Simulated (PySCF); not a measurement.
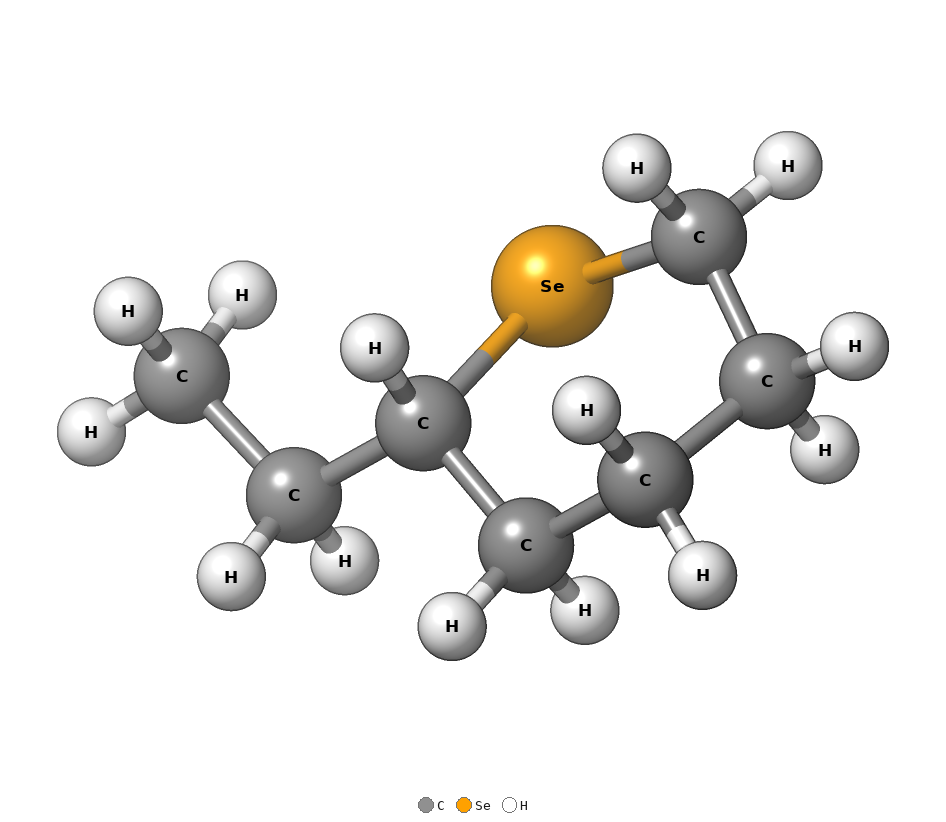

Every bond is drawn as one stick, whatever its order.

Computed geometry: GFN2-xTB optimisation. No frequency run is at hand to confirm it as a minimum.

What is the molecular formula?

Answer. C₇H₁₄Se, 22 atoms: 7 carbon, 14 hydrogen and 1 selenium.

Count the bonded pairs by element.

Answer. 14 C–H, 6 C–C, 2 C–Se.

Give a SMILES string for it.

Answer. CC[C@H]1CCCC[Se]1

Describe its rings.

Answer. Independent rings (smallest set): 1 of 6 members.

The parts below concern this one geometry. Atoms keep their numbers from picture to picture.

Geometry

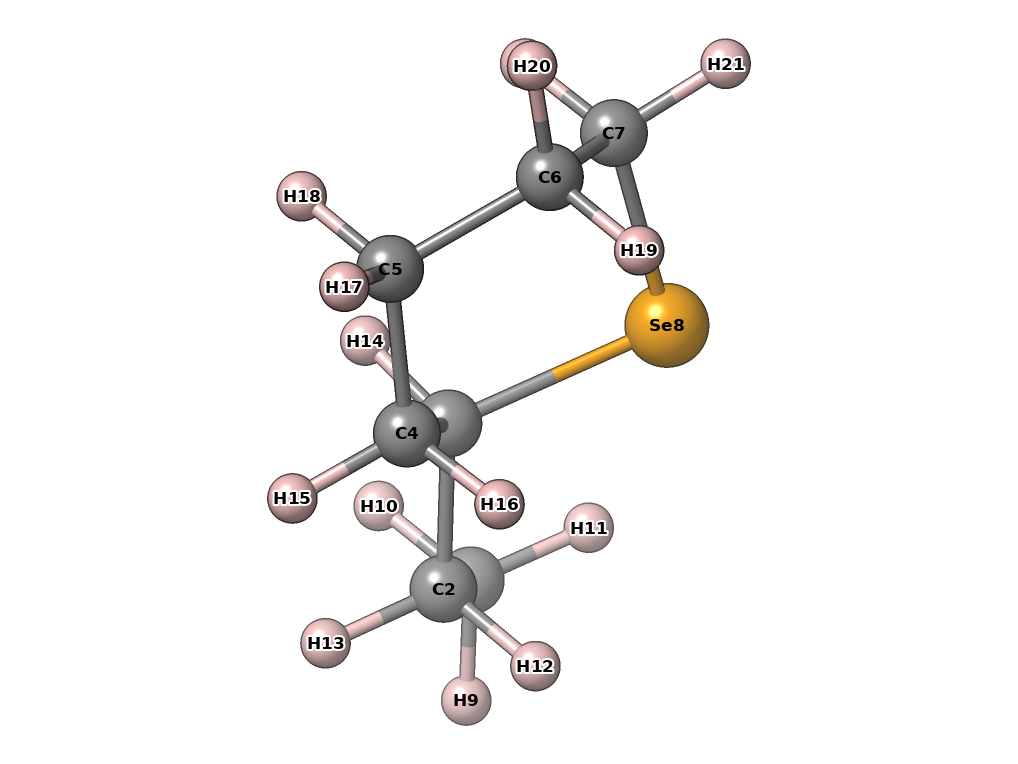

C3 lies behind C4. The molecule seen a little off the C4–C3 bond, C4 in front. Distant atoms are faded towards the background colour. No frequency run is at hand to confirm it as a minimum.

What is the torsion angle C5–C4–C3–Se8? The sign is positive where the front bond must turn clockwise to cover the back bond.

Answer. 65°, synclinal (gauche). The bonds about C4–C3 are staggered.

NMR shielding

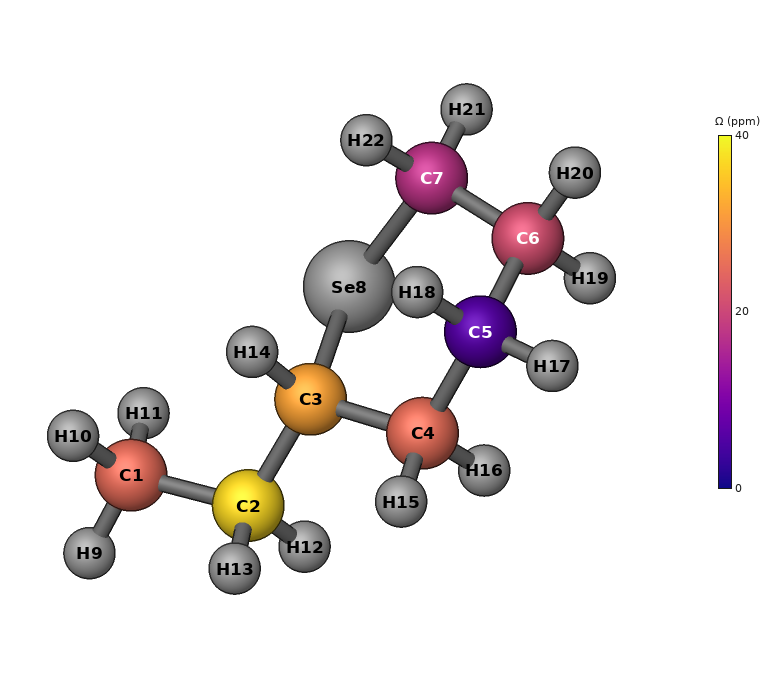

The C atoms are coloured by the span of their shielding tensor. No frequency run is at hand to confirm it as a minimum. Level of theory: GIAO PBE0/pcSseg-1 NMR shielding, non-relativistic, gas phase (PySCF 2.14.0). Principal shieldings σ11 ≤ σ22 ≤ σ33, span Ω = σ33 − σ11, skew κ = 3(σiso − σ22)/Ω.

Which C atom has the most anisotropic shielding?

Answer. C2, with a span of 37 ppm.

Give the shielding tensors of the C atoms.

| atom | σ11 | σ22 | σ33 | σiso | Ω | κ |
| --- | --- | --- | --- | --- | --- | --- |
| C1 | 159.6 | 169.5 | 184.9 | 171.3 | 25.3 | 0.22 |
| C2 | 135.5 | 148.9 | 172.5 | 152.3 | 37.0 | 0.28 |
| C3 | 116.5 | 131.1 | 148.2 | 131.9 | 31.7 | 0.08 |
| C4 | 131.8 | 143.9 | 157.2 | 144.3 | 25.4 | 0.05 |
| C5 | 150.3 | 155.7 | 156.1 | 154.0 | 5.8 | −0.88 |
| C6 | 141.9 | 155.4 | 163.2 | 153.5 | 21.3 | −0.27 |
| C7 | 144.9 | 151.9 | 162.5 | 153.1 | 17.6 | 0.20 |

Shieldings and span in ppm.

Dipole moment

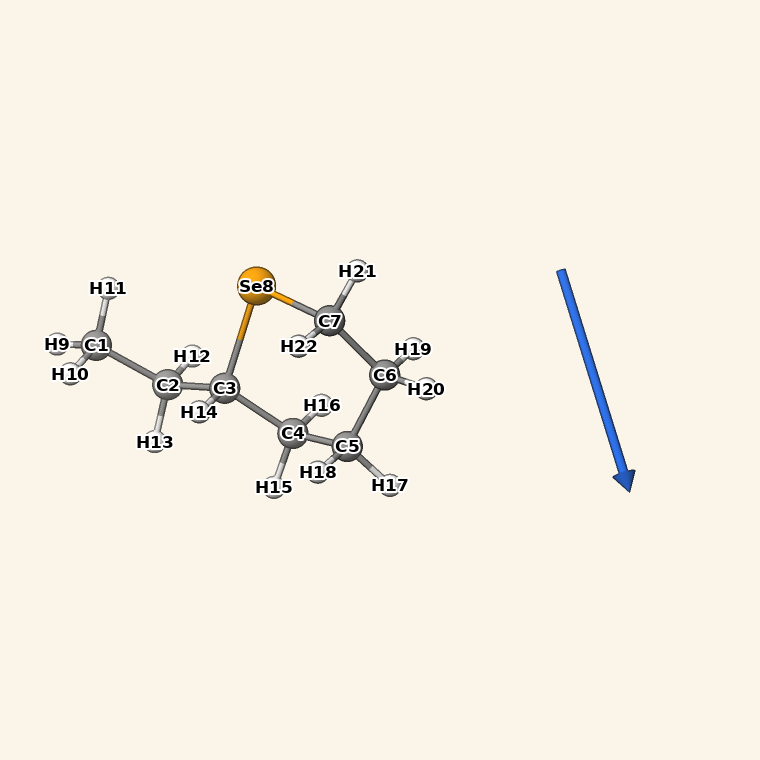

The arrow beside the molecule shows the direction of the dipole moment, from the negative to the positive end (its length means nothing). No frequency run is at hand to confirm it as a minimum. Level of theory: PBE0/pcSseg-1, gas phase (PySCF 2.14.0).

How large is the dipole moment?

Answer. 1.73 D; it points from the side of H11 to the side of H17 (the outermost atoms at the two ends).

Charges

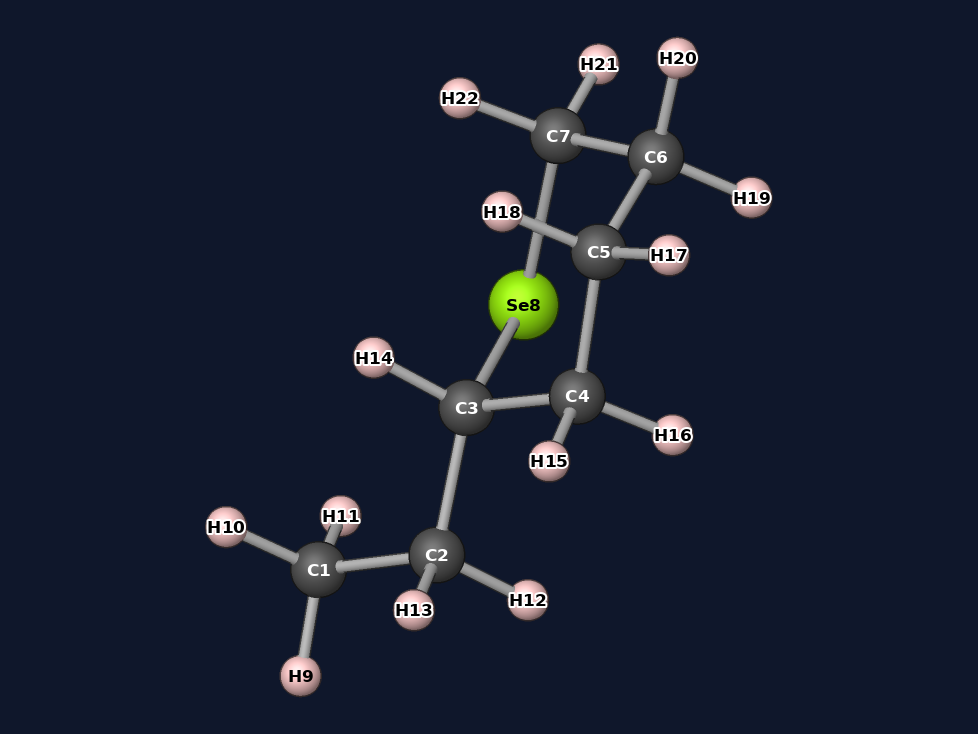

The questions are on ESP-fitted charges. No frequency run is at hand to confirm it as a minimum. Level of theory: PBE0/pcSseg-1, gas phase (PySCF 2.14.0).

Which atom carries the highest charge (most positive or least negative)?

Answer. H21 (0.20 e).

And the lowest?

Answer. C7 (−0.38 e).

List the ESP-fitted charges.

```json
{"atom": "C1", "value (e)": "−0.25"}
{"atom": "C2", "value (e)": "0.16"}
{"atom": "C3", "value (e)": "−0.22"}
{"atom": "C4", "value (e)": "−0.07"}
{"atom": "C5", "value (e)": "0.01"}
{"atom": "C6", "value (e)": "0.15"}
{"atom": "C7", "value (e)": "−0.38"}
{"atom": "Se8", "value (e)": "−0.17"}
{"atom": "H9", "value (e)": "0.07"}
{"atom": "H10", "value (e)": "0.05"}
{"atom": "H11", "value (e)": "0.07"}
{"atom": "H12", "value (e)": "0.02"}
{"atom": "H13", "value (e)": "0.00"}
{"atom": "H14", "value (e)": "0.15"}
{"atom": "H15", "value (e)": "0.04"}
{"atom": "H16", "value (e)": "0.04"}
{"atom": "H17", "value (e)": "0.00"}
{"atom": "H18", "value (e)": "0.02"}
{"atom": "H19", "value (e)": "0.00"}
{"atom": "H20", "value (e)": "−0.02"}
{"atom": "H21", "value (e)": "0.20"}
{"atom": "H22", "value (e)": "0.12"}
```

The geometry is semi-empirical. Around Se such bond lengths and angles can be off by a tenth of an ångström or more and by several degrees, and values that hang on the shape move with them.

Timing: the PBE0/pcSseg-1 NMR shielding run behind this (22 atoms in its input) took 58 s on one thread (processor not recorded).
